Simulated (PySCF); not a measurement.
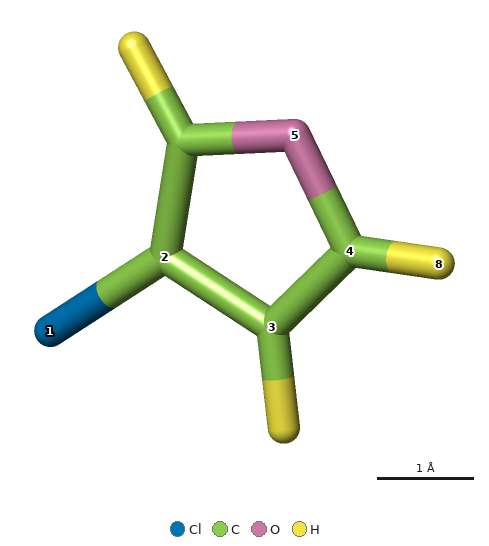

*The input geometry (stick view, seen at a tilt; atoms are numbered from 1 in the order of the input).*

Bond lengths as drawn: C–C 1.35 to 1.40 Å, C–Cl 1.72 Å, C–H 1.08 to 1.11 Å and C–O 1.32 to 1.35 Å.

## C4H3ClO: NMR shielding calculation

C4H3ClO (3-chlorofuran), SMILES Clc1ccoc1, computed with GIAO PBE0/pcSseg-1 NMR shielding, non-relativistic, gas phase (PySCF 2.14.0).

The geometry comes from this level: GFN2-xTB, MD frame at 2364 fs, 300 K. Figures and captions count atoms from 1; the log counts them from 0 in places.

### What the program printed
```
coarse grid: 8920 points
cycle   1  E = -689.0760071675  dE =  1.302e+00  |g| = 3.961e-01  |ddm| = 3.049e+00
cycle   2  E = -689.0610774913  dE =  1.493e-02  |g| = 5.063e-01  |ddm| = 6.138e-01
cycle   3  E = -689.1064984324  dE = -4.542e-02  |g| = 9.208e-02  |ddm| = 3.365e-01
cycle   4  E = -689.1077610678  dE = -1.263e-03  |g| = 4.438e-02  |ddm| = 9.874e-02
cycle   5  E = -689.1082180711  dE = -4.570e-04  |g| = 9.147e-03  |ddm| = 4.363e-02
cycle   6  E = -689.1082366658  dE = -1.859e-05  |g| = 2.654e-03  |ddm| = 1.055e-02
cycle   7  E = -689.1082379765  dE = -1.311e-06  |g| = 8.990e-04  |ddm| = 2.491e-03
final grid: 83904 points
cycle   8  E = -689.1530983414  dE = -1.613e-05  |g| = 1.018e-02  |ddm| = 2.717e-02
cycle   9  E = -689.1530685387  dE =  2.980e-05  |g| = 1.628e-02  |ddm| = 1.561e-02
cycle  10  E = -689.1531160137  dE = -4.748e-05  |g| = 1.984e-03  |ddm| = 1.071e-02
cycle  11  E = -689.1531168872  dE = -8.735e-07  |g| = 4.198e-04  |ddm| = 1.927e-03
cycle  12  E = -689.1531169244  dE = -3.713e-08  |g| = 1.114e-04  |ddm| = 4.167e-04
cycle  13  E = -689.1531169273  dE = -2.919e-09  |g| = 2.686e-05  |ddm| = 1.216e-04
cycle  14  E = -689.1531169274  dE = -1.460e-10  |g| = 8.361e-06  |ddm| = 3.644e-05
```

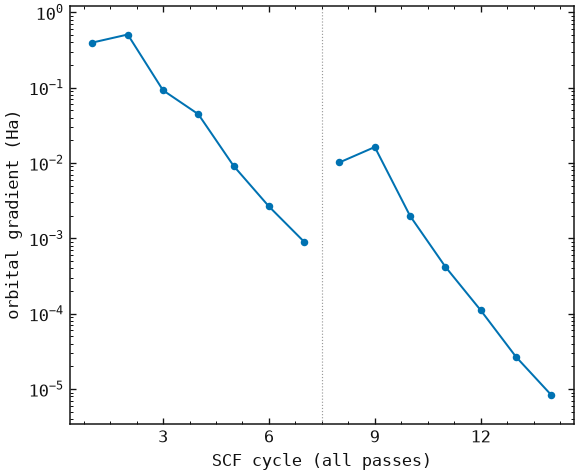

*Convergence of the self-consistent field: orbital gradient against the SCF cycle. The dotted line marks the change from a coarse to the final integration grid.*

The first 7 cycles use a coarse grid, the final grid takes over at cycle 8, and the field converges after 14 cycles in all.

```
converged SCF energy = -689.1531169274

GIAO shielding tensors (ppm)
atom      isotropic    diamagn.    paramagn.     s11        s22        s33       span
  0 Cl     808.948    1147.904    -338.956    632.972    775.602   1018.269    385.296
  1 C       61.587     250.760    -189.172     -7.980     68.748    123.994    131.974
  2 C       63.199     251.235    -188.036    -17.560     65.631    141.525    159.085
  3 C       42.853     259.075    -216.222    -32.341     49.808    111.093    143.433
  4 O       34.671     397.252    -362.582   -119.579    -34.377    257.969    377.548
  5 C       48.077     249.734    -201.658    -17.257     48.146    113.342    130.599
  6 H       25.108      30.951      -5.844     22.293     25.040     27.991      5.698
  7 H       24.051      29.571      -5.519     21.333     25.105     25.716      4.382
  8 H       24.081      28.035      -3.954     20.235     25.014     26.993      6.759
```

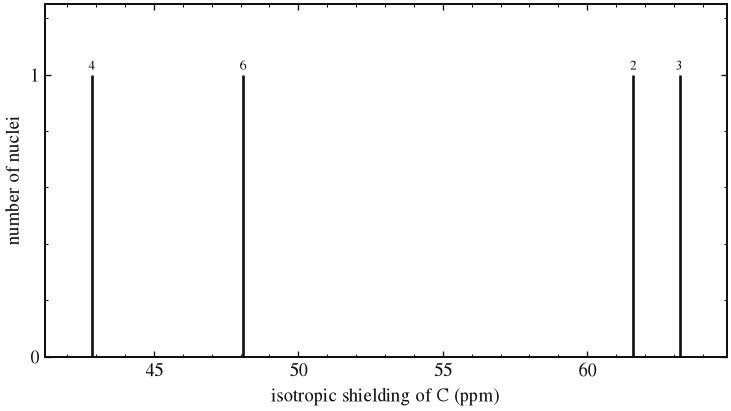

*Isotropic shieldings of the carbon nuclei in this fixed geometry, labelled by atom number; shielding grows to the right, so chemical shift grows to the left.*

The least shielded is C4 (42.9 ppm), the most shielded C3 (63.2 ppm).

The run was set up as follows.

### The input
```
{"job": {"kind": "nmr", "xc": "PBE0", "basis": "pcSseg-1", "pop": false}, "charge": 0, "multiplicity": 1}
Cl    -0.729418    -0.131338    -3.681374
C     -0.208624    -1.769101    -3.694315
C     -0.992730    -2.723171    -3.041584
C     -0.415094    -3.934824    -3.184135
O      0.711447    -3.762235    -3.904162
C      0.847552    -2.477365    -4.167087
H     -1.872782    -2.480078    -2.458937
H     -0.620459    -4.928895    -2.820807
H      1.688438    -2.236529    -4.844361
```

The first line tells a small driver script what to run in PySCF; the rest is the geometry in Å.

Command:
```bash
OMP_NUM_THREADS=1 python <driver script> task.json out
```

### Key numbers

```json
{"quantity": "outcome", "value": "converged"}
{"quantity": "total energy", "value": "−689.153117 hartree"}
{"quantity": "HOMO", "value": "−6.96 eV"}
{"quantity": "LUMO", "value": "0.00 eV"}
{"quantity": "dipole moment", "value": "1.18 D"}
{"quantity": "isotropic shielding, Cl", "value": "808.9 ppm"}
{"quantity": "isotropic shielding, C", "value": "42.9 to 63.2 ppm"}
{"quantity": "isotropic shielding, O", "value": "34.7 ppm"}
{"quantity": "isotropic shielding, H", "value": "24.1 to 25.1 ppm"}
{"quantity": "hardware", "value": "1 CPU thread, shared host"}
{"quantity": "wall time", "value": "7.5 s"}
{"quantity": "peak memory", "value": "0.59 GiB"}
```

Hardware: one thread of Intel Xeon at 2.6 GHz. The machine was shared with other jobs.
